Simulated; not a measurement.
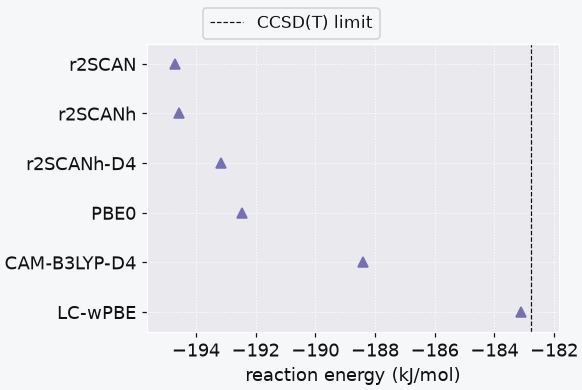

Electronic reaction energy of C₂H₅ClSn (C[CH2][Sn][Cl]) [singlet] + HBr (Br) → SnBrCl ([Cl][Sn][Br]) [singlet] + C₂H₆ (CC) (SMILES in brackets) at several levels (functionals in def2-TZVPP unless a basis is named), isolated molecules at PBE0-D4 triple-zeta geometries, minima by their frequencies, no zero-point or thermal terms. The line is frozen-core CCSD(T) at the basis limit (MP2 extrapolated from triple and quadruple zeta, plus CCSD(T) less MP2 in a smaller set). No dispersion term is added to r2SCAN, r2SCANh, PBE0 and LC-wPBE. Core potentials past Kr. The limit lies 9.4 kJ/mol from CCSD(T)/def2-TZVPP, so the line itself is uncertain by a part of that.

What do zero-point energy and temperature add?

Answer. Zero-point change 13.7 kJ/mol; at 298.15 K and 1 bar the CCSD(T) limit plus thermal terms gives an enthalpy of reaction of −171.5 and a free energy of −170.3 kJ/mol (harmonic PBE0-D4 modes, ideal gas).

Give the values.

Answer.
| level | kJ/mol | less CCSD(T) limit |
| --- | --- | --- |
| r2SCAN | −194.7 | −11.9 |
| r2SCANh | −194.6 | −11.8 |
| r2SCANh-D4 | −193.1 | −10.4 |
| PBE0 | −192.5 | −9.7 |
| CAM-B3LYP-D4 | −188.4 | −5.6 |
| LC-wPBE | −183.1 | −0.3 |
| CCSD(T) limit | −182.8 | 0.0 |

Known limits of this run: no scalar relativity up to krypton; outer-core shells are correlated without core-valence functions, which makes the correlated values less sure; spin-orbit coupling is left out, and with Sn it can shift these values; one conformer of each flexible molecule.
